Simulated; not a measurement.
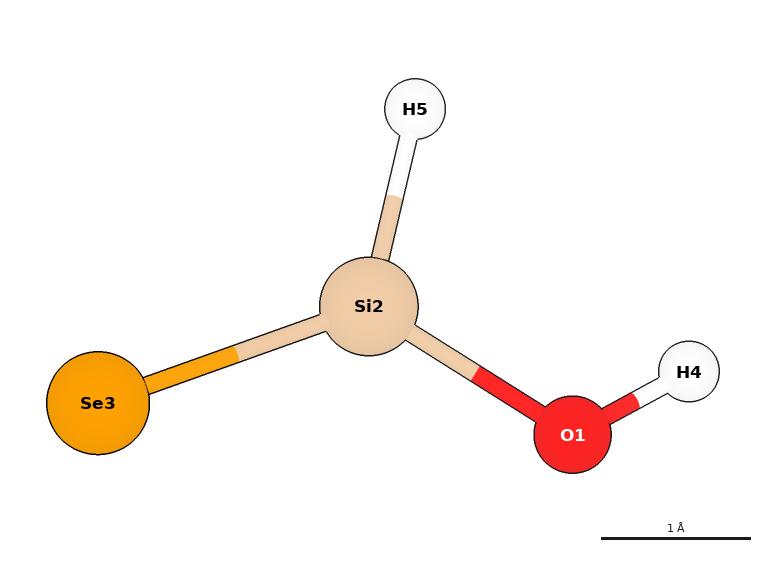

Orthographic view with a scale bar. Computed geometry: PBE0-D4/def2-TZVP optimisation. No frequency run is at hand to confirm it as a minimum.

Reconstruct the coordinates (Å) as seen: x to the right, y up, z towards the viewer, origin at the mean of the atomic positions.

```xyz
5
H2OSeSi
O    0.97  -0.74   0.03
Si  -0.40   0.12   0.05
Se  -2.23  -0.53   0.75
H    1.76  -0.31  -0.32
H   -0.09   1.46  -0.52
```

Cost: the PBE0-D4/def2-TZVP run behind this (5 atoms in its input) took 22 s of wall time on 2 threads of Arm Neoverse V1. The host was shared, and the program was a development build.
